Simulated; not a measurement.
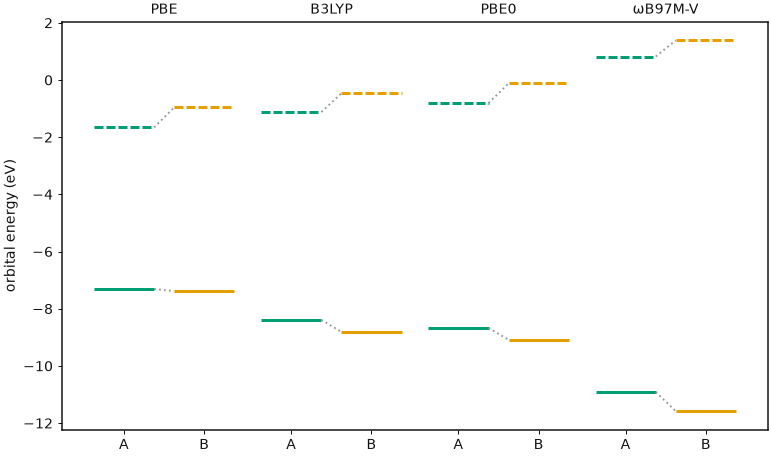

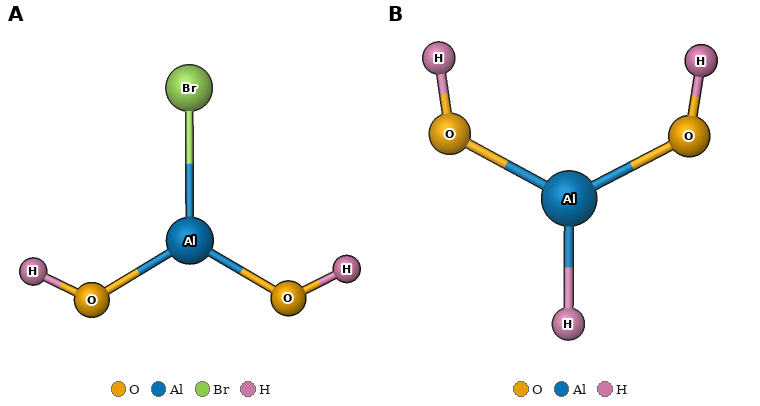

One change: A, AlH₂O₂Br (SMILES [OH][Al]([OH])[Br]), becomes B, AlH₃O₂ (SMILES [OH][AlH][OH]). Br on Al is replaced by H. HOMO (solid) and LUMO (dashed) computed in def2-TZVPP at PBE0-D4/def2-TZVP geometries, both minima by their frequencies, gas phase. Empty levels above zero depend strongly on the basis.

### What does the change do to HOMO and LUMO?

PBE: the HOMO falls by 0.08 eV, the LUMO rises by 0.70 eV, and the separation goes from 5.65 to 6.43 eV. B3LYP: the HOMO falls by 0.42 eV, the LUMO rises by 0.65 eV, and the separation goes from 7.27 to 8.34 eV. PBE0: the HOMO falls by 0.41 eV, the LUMO rises by 0.69 eV, and the separation goes from 7.87 to 8.96 eV. ωB97M-V: the HOMO falls by 0.67 eV, the LUMO rises by 0.57 eV, and the separation goes from 11.73 to 12.97 eV.

### Do the functionals agree on the effect?

They agree on the direction for both levels; the HOMO shift lies between −0.67 and −0.08 eV and the LUMO shift between 0.57 and 0.70 eV, while the separations themselves differ by up to 6.5 eV between functionals.
